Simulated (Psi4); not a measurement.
# SnH2Cl2 (SMILES [Cl][SnH2][Cl]) at revPBE/def2-SVPD (core potential)

Aim: the vertical electron affinity of SnH2Cl2 at revPBE/def2-SVPD (core potential), from 2 runs. The job is set up through a QCSchema input.

The results are computed with Psi4 1.11.

1 further run of the same task is left out (set aside as unsound or not needed).

## Step 1: Starting point

SnH2Cl2 has 5 atoms, charge 0, and is taken as a singlet. SMILES: `[Cl][SnH2][Cl]`. The coordinates come from a PBE0-D4/def2-TZVP relaxation.

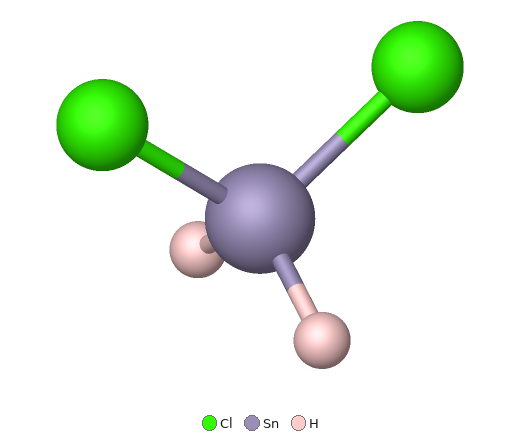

The structure, seen from a chosen angle (chlorine green, tin purple, hydrogen pink).

## Step 2: The energy at revPBE/def2-SVPD (core potential)

cl2h2sn.json

```json
{
 "schema_name": "qcschema_input",
 "schema_version": 1,
 "molecule": {
  "schema_name": "qcschema_molecule",
  "schema_version": 2,
  "symbols": ["Cl", "Sn", "Cl", "H", "H"],
  "geometry": [-3.39262531, -0.61642866, 2.27995457, 0.36358331, -0.19445282, 0.07294343, -0.47318742, 2.44814019, -3.31439065, 1.13799307, -3.0732616, -1.10000958, 2.45853369, 1.29691904, 1.9830786],
  "molecular_charge": 0,
  "molecular_multiplicity": 1,
  "fix_symmetry": "c1"
 },
 "driver": "energy",
 "model": {
  "method": "revpbe",
  "basis": "def2-SVPD"
 },
 "keywords": {
  "puream": true,
  "e_convergence": 1e-09,
  "d_convergence": 1e-08,
  "scf_type": "pk",
  "dft_radial_points": 99,
  "dft_spherical_points": 590,
  "scf_properties": ["LOWDIN_CHARGES", "WIBERG_LOWDIN_INDICES", "MULLIKEN_CHARGES"]
 }
}
```

On the command line:

```console
psi4 --qcschema cl2h2sn.json -n 1 --memory 2200MB
```

stdout:

```text
[...]
    !!!  WARNING: ECP capability is in beta. Please check occupations closely.  !!!
[...]
  Running in c1 symmetry.
[...]
  Nuclear repulsion =  237.041522330201360
[...]
  Multiplicity = 1
[...]
  Nalpha       = 29
  Nbeta        = 29
[...]
    Number of basis functions: 102
[...]
   @RKS iter   1: -1135.24696553946114   -6.05629e-01   6.85566e-03 DIIS/ADIIS
[...]
   @RKS iter  11: -1135.56370746598463   -6.13909e-12   6.31652e-09 DIIS
[...]
    Orbital Energies [Eh]
    ---------------------
    Doubly Occupied:
       1A   -100.667172     2A   -100.667154     3A     -9.187447
       4A     -9.187435     5A     -7.010664     6A     -7.010651
       7A     -7.003031     8A     -7.003021     9A     -7.002662
      10A     -7.002656    11A     -4.958262    12A     -3.341400
      13A     -3.339232    14A     -3.334735    15A     -1.007444
      16A     -1.004196    17A     -0.999568    18A     -0.997809
      19A     -0.997502    20A     -0.752497    21A     -0.735455
      22A     -0.496330    23A     -0.352882    24A     -0.351919
      25A     -0.348586    26A     -0.294661    27A     -0.291201
      28A     -0.286348    29A     -0.281284
[...]
  @RKS Final Energy: -1135.56370746598463
   => Energetics <=
    Nuclear Repulsion Energy =            237.0415223302013601
    One-Electron Energy =               -2120.1518751911353320
    Two-Electron Energy =                 822.7064745996908641
    DFT Exchange-Correlation Energy =     -75.1598292047416123
    Empirical Dispersion Energy =           0.0000000000000000
    VV10 Nonlocal Energy =                  0.0000000000000000
    Total Energy =                      -1135.5637074659846348
[...]
 Multipole Moments:
 ------------------------------------------------------------------------------------
     Multipole            Electronic (a.u.)      Nuclear  (a.u.)        Total (a.u.)
 ------------------------------------------------------------------------------------
 L = 1.  Multiply by 2.5417464519 to convert [e a0] to [Debye]
 Dipole X            :         28.4204144          -27.5310149            0.8893995
 Dipole Y            :        -13.7405533           13.3106074           -0.4299459
 Dipole Z            :          7.3037503           -7.0751724            0.2285780
 Magnitude           :                                                    1.0139689
[...]
  Mulliken Charges: (a.u.)
   Center  Symbol    Alpha    Beta     Spin     Total
       1    CL     8.79001  8.79001  0.00000 -0.58002
       2    SN    10.44630 10.44630  0.00000  1.10740
       3    CL     8.79001  8.79001  0.00000 -0.58002
       4     H     0.48685  0.48685  0.00000  0.02630
       5     H     0.48683  0.48683  0.00000  0.02634
   Total alpha = 29.00000, Total beta = 29.00000, Total charge =  0.00000
  Lowdin Charges: (a.u.)
   Center  Symbol    Alpha    Beta     Spin     Total
       1    CL     8.59589  8.59589  0.00000 -0.19177
[...]
```

The result, in JSON:

```text
{
 "driver": "energy",
 "model": {
  "method": "revpbe",
  "basis": "def2-SVPD"
 },
 "success": true,
 "return_result": -1135.5637074659846,
 "properties": {
  "calcinfo_nbasis": 102,
  "calcinfo_nmo": 102,
  "calcinfo_nalpha": 29,
  "calcinfo_nbeta": 29,
  "calcinfo_natom": 5,
  "nuclear_repulsion_energy": 237.04152233020136,
  "return_energy": -1135.5637074659846,
  "scf_one_electron_energy": -2120.1518751911353,
  "scf_two_electron_energy": 822.7064745996909,
  "scf_xc_energy": -75.15982920474161,
  "scf_dipole_moment": [0.8893994925353113, -0.4299459288612404, 0.22857796510198813],
  "scf_total_energy": -1135.5637074659846,
  "scf_iterations": 11
 }
}
```

Run time: 11 s. Hardware: 1 thread of Intel Xeon 6975P-C (Granite Rapids), shared host; peak memory 1.1 GiB.

## Step 3: The doublet anion at the same level

input.json

```json
{
  "schema_name": "qcschema_input",
  "schema_version": 1,
  "molecule": {
    "schema_name": "qcschema_molecule",
    "schema_version": 2,
    "symbols": ["Cl", "Sn", "Cl", "H", "H"],
    "geometry": [-3.39262531, -0.61642866, 2.27995457, 0.36358331, -0.19445282, 0.07294343, -0.47318742, 2.44814019, -3.31439065, 1.13799307, -3.0732616, -1.10000958, 2.45853369, 1.29691904, 1.9830786],
    "molecular_charge": -1,
    "molecular_multiplicity": 2,
    "fix_symmetry": "c1"
  },
  "driver": "energy",
  "model": {
    "method": "revpbe",
    "basis": "def2-SVPD"
  },
  "keywords": {
    "reference": "uks",
    "puream": true,
    "e_convergence": 1e-09,
    "d_convergence": 1e-08,
    "scf_type": "pk",
    "dft_radial_points": 99,
    "dft_spherical_points": 590,
    "maxiter": 100,
    "scf_properties": ["QUADRUPOLE", "MULLIKEN_CHARGES", "LOWDIN_CHARGES"]
  }
}
```

On the command line:

```console
psi4 --qcschema input.json -n 1 --memory 2200MB
```

stdout:

```text
[...]
    !!!  WARNING: ECP capability is in beta. Please check occupations closely.  !!!
[...]
  Running in c1 symmetry.
[...]
  Nuclear repulsion =  237.041522330201360
[...]
  Multiplicity = 2
[...]
  Nalpha       = 30
  Nbeta        = 29
[...]
    Number of basis functions: 102
[...]
   @UKS iter   1: -1135.07023762233462   -4.28901e-01   8.15775e-03 ADIIS/DIIS
[...]
   @UKS iter  14: -1135.56281322833843   -2.27374e-12   4.00207e-09 DIIS
[...]
   @S^2 Observed:                7.511101200E-01
[...]
  @UKS Final Energy: -1135.56281322833843
   => Energetics <=
    Nuclear Repulsion Energy =            237.0415223302013601
    One-Electron Energy =               -2131.5912635407239577
    Two-Electron Energy =                 834.3885089638956742
    DFT Exchange-Correlation Energy =     -75.4015809817116036
    Empirical Dispersion Energy =           0.0000000000000000
    VV10 Nonlocal Energy =                  0.0000000000000000
    Total Energy =                      -1135.5628132283384275
[...]
 Multipole Moments:
 ------------------------------------------------------------------------------------
     Multipole            Electronic (a.u.)      Nuclear  (a.u.)        Total (a.u.)
 ------------------------------------------------------------------------------------
 L = 1.  Multiply by 2.5417464519 to convert [e a0] to [Debye]
 Dipole X            :         27.6715165          -27.5310149            0.1405016
 Dipole Y            :        -13.3783969           13.3106074           -0.0677895
 Dipole Z            :          7.1113119           -7.0751724            0.0361396
 Magnitude           :                                                    0.1601317
 L = 2.  Multiply by 1.3450342976 to convert [e a0^2] to [Debye ang]
 Quadrupole XX       :       -224.4486242          172.2846867          -52.1639375
 Quadrupole XY       :        -30.5323559           31.0847917            0.5524358
[...]
  Mulliken Charges: (a.u.)
   Center  Symbol    Alpha    Beta     Spin     Total
       1    CL     8.99929  8.83012  0.16917 -0.82941
       2    SN    10.80787 10.42972  0.37815  0.76242
       3    CL     8.99924  8.83012  0.16912 -0.82936
       4     H     0.59681  0.45503  0.14179 -0.05184
       5     H     0.59679  0.45501  0.14178 -0.05180
   Total alpha = 30.00000, Total beta = 29.00000, Total charge = -1.00000
  Lowdin Charges: (a.u.)
   Center  Symbol    Alpha    Beta     Spin     Total
       1    CL     8.80507  8.61562  0.18945 -0.42068
[...]
```

The result, in JSON:

```text
{
 "driver": "energy",
 "model": {
  "method": "revpbe",
  "basis": "def2-SVPD"
 },
 "success": true,
 "return_result": -1135.5628132283384,
 "properties": {
  "calcinfo_nbasis": 102,
  "calcinfo_nmo": 102,
  "calcinfo_nalpha": 30,
  "calcinfo_nbeta": 29,
  "calcinfo_natom": 5,
  "nuclear_repulsion_energy": 237.04152233020136,
  "return_energy": -1135.5628132283384,
  "scf_one_electron_energy": -2131.591263540724,
  "scf_two_electron_energy": 834.3885089638957,
  "scf_xc_energy": -75.4015809817116,
  "scf_dipole_moment": [0.14050155240070694, -0.06778950572405229, 0.0361395515330214],
  "scf_total_energy": -1135.5628132283384,
  "scf_iterations": 14
 }
}
```

Wall time 17 s (1 thread of Intel Xeon 6975P-C (Granite Rapids), shared host); peak memory 1.1 GiB.

## Step 4: Summary of results

At revPBE/def2-SVPD (core potential):

| quantity | value |
| --- | --- |
| singlet SnH2Cl2: total energy | -1135.56371 Eh |
| singlet SnH2Cl2: dipole moment | 2.58 D |
| singlet SnH2Cl2: HOMO energy | -7.65 eV |
| singlet SnH2Cl2: LUMO energy | -2.43 eV |
| singlet SnH2Cl2: HOMO–LUMO gap | 5.23 eV |
| doublet anion: total energy | -1135.56281 Eh |
| doublet anion: HOMO energy (highest over α and β) | 2.28 eV |
| doublet anion: LUMO energy (lowest over α and β) | 2.77 eV |
| doublet anion: ⟨S²⟩ | 0.751 |
| vertical electron affinity (to the doublet anion) | -0.024 eV |

The anion lies 0.02 eV (2.3 kJ/mol) above the neutral: the electron isn't bound at this level, and such a value depends on the basis. Mulliken charges (doublet anion) run from -0.83 on Cl1 to +0.76 on Sn2; in a basis this large or diffuse they mean little. The HOMO (doublet anion) lies at positive energy, 2.28 eV, as semi-local functionals often give for anions; only total energies tell whether the electron is bound.
